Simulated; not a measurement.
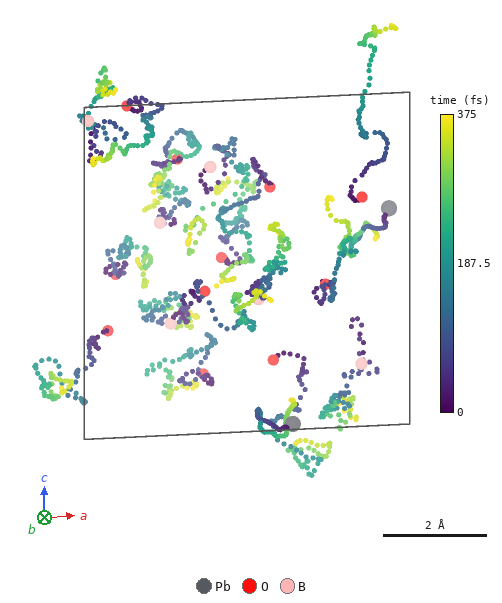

First-principles dynamics of an amorphous cell of composition B₆Pb₂O₁₁ (19 atoms in the cell), 375 fs long. Dots mark each atom's position at evenly spaced times, coloured by time; spheres stand at the starting positions. Seen along the b axis in the simulation cell.

The calculation used DFT PBE, scalar-relativistic, plane waves, PAW. Set-up: plane-wave cutoff 420 eV; k-point mesh 1 × 1 × 1; Fermi-Dirac smearing 0.293 eV; volume 0.96 times that of the reference cell; set temperature 3400 K; time step 1.5 fs.

What do the traces tell about the motion?

Answer. Root-mean-square distances from the starting positions over the second half, with the common drift of all atoms taken out: O 1.69 Å, B 1.25 Å, Pb 0.65 Å. Against the typical shortest distance between atoms in the first frame, about 1.3 Å these are large excursions, but over 375 fs one can't yet tell strong vibration from the start of diffusion. 15 of the 19 free atoms end more than three quarters of that spacing from the start. Bond changes: 5 B–O bonds break between 13.5 fs and 345 fs; 7 B–O bonds form between 30 fs and 276 fs; 2 B–B bonds break between 201 fs and 334 fs; one B–B bond forms at about 272 fs. The mean temperature in the second half is 3749 K (standard deviation 682 K). The potential energy still changes at the end, so equilibrium isn't shown. The potential energy in the second half lies on average 1038 meV per atom below the first frame. The first frame is far from relaxed (forces up to 16.6 eV/Å), so much of the motion is the structure settling. The mean pressure there is 11.2 GPa.

Limits of the set-up: the periodic images lie only 6.3 Å apart, so the values are limited by the cell's size.

Cost: 3.9 min on 2 threads of Arm Neoverse V1, on a shared host, peak memory 0.38 GiB.
